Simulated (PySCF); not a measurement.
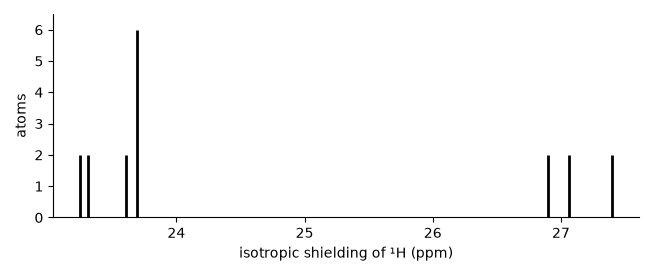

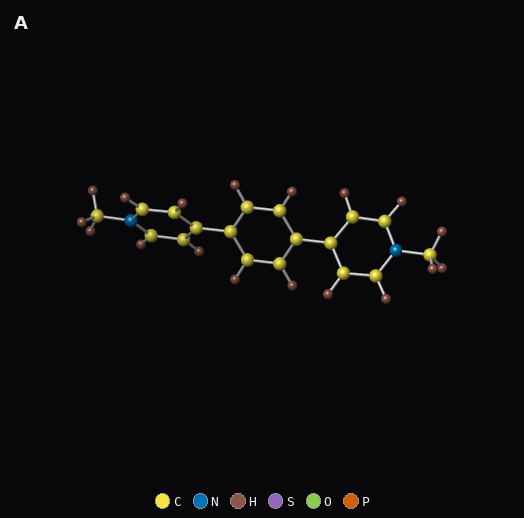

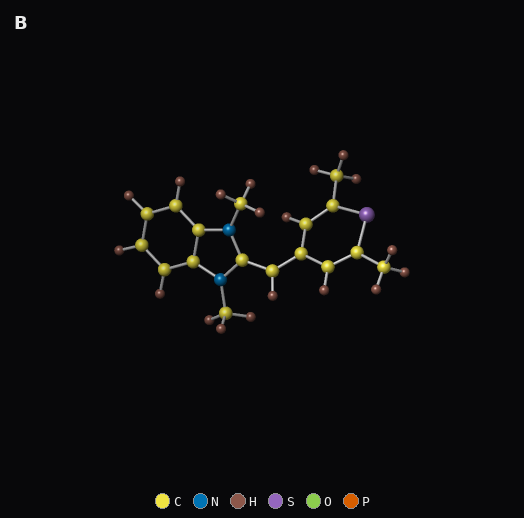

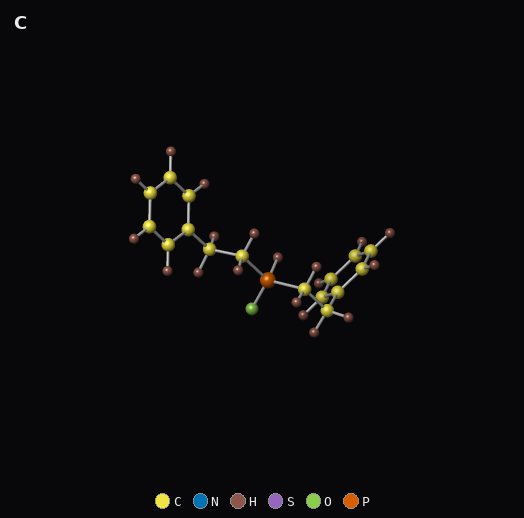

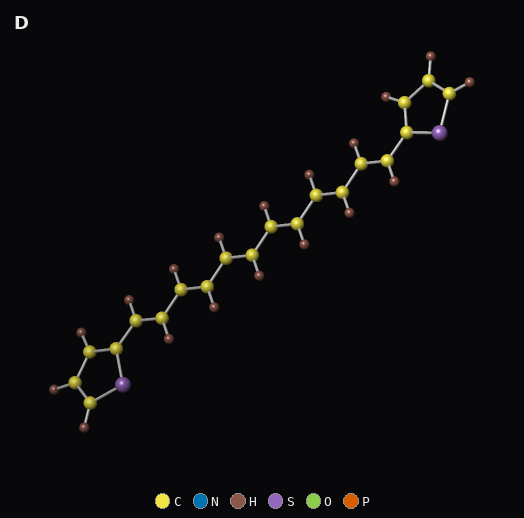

The sticks are computed shieldings of one of the molecules, for one fixed geometry (GFN2-xTB) with near-equal lines merged to their mean. Low shielding means a high chemical shift. Method: GIAO KT3/pcSseg-1 NMR shielding, non-relativistic, gas phase (PySCF 2.14.0).

Question: Match the spectrum to a structure.

Answer: A, `C[n+]1ccc(-c2ccc(-c3cc[n+](C)cc3)cc2)cc1`. Its 18 H atoms give lines at 23.25 (2 atoms), 23.31 (2 atoms), 23.61 (2 atoms), 23.69 (6 atoms), 26.90 (2 atoms), 27.07 (2 atoms), 27.40 (2 atoms) ppm.

The geometry is semi-empirical. Around P such bond lengths and angles can be off by a tenth of an ångström or more and by several degrees, and values that hang on the shape move with them.

Time and hardware: 4 timed runs behind this (KT3/pcSseg-1 NMR shielding; inputs of 37 to 40 atoms) needed 39 to 93 s of wall time each, on one thread of various Arm Neoverse and Intel Xeon processors. The hosts were shared with other jobs, which can slow a run.
